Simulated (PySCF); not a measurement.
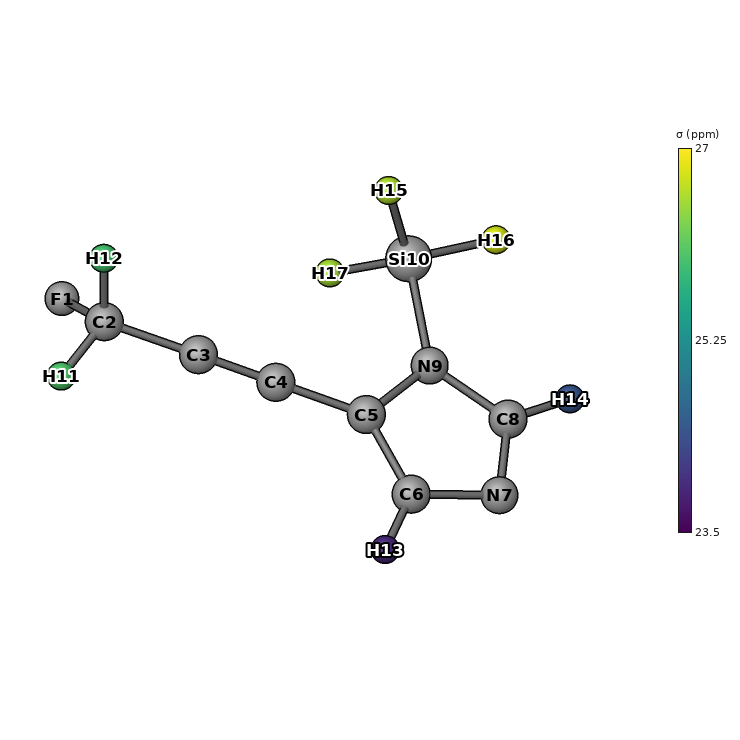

Atoms are coloured by their isotropic NMR shieldings (H only, the others grey). The geometry was computed by an optimisation with GFN2-xTB. No frequency run is at hand to confirm it as a minimum. Level of theory: GIAO PBE0/pcSseg-1 NMR shielding, non-relativistic, gas phase (PySCF 2.14.0).

Give the isotropic NMR shieldings of the H atoms atom by atom.

```csv
atom,σ (ppm)
H11,26.04
H12,25.98
H13,23.93
H14,24.44
H15,26.58
H16,26.76
H17,26.53
```

The geometry is semi-empirical. Around Si such bond lengths and angles can be off by a tenth of an ångström or more and by several degrees, and values that hang on the shape move with them.

Cost: the PBE0/pcSseg-1 NMR shielding run behind this (17 atoms in its input) took 72 s (wall time) on one thread of Arm Neoverse N1, with a peak memory of 0.94 GiB. The host was shared, so the time is rough.
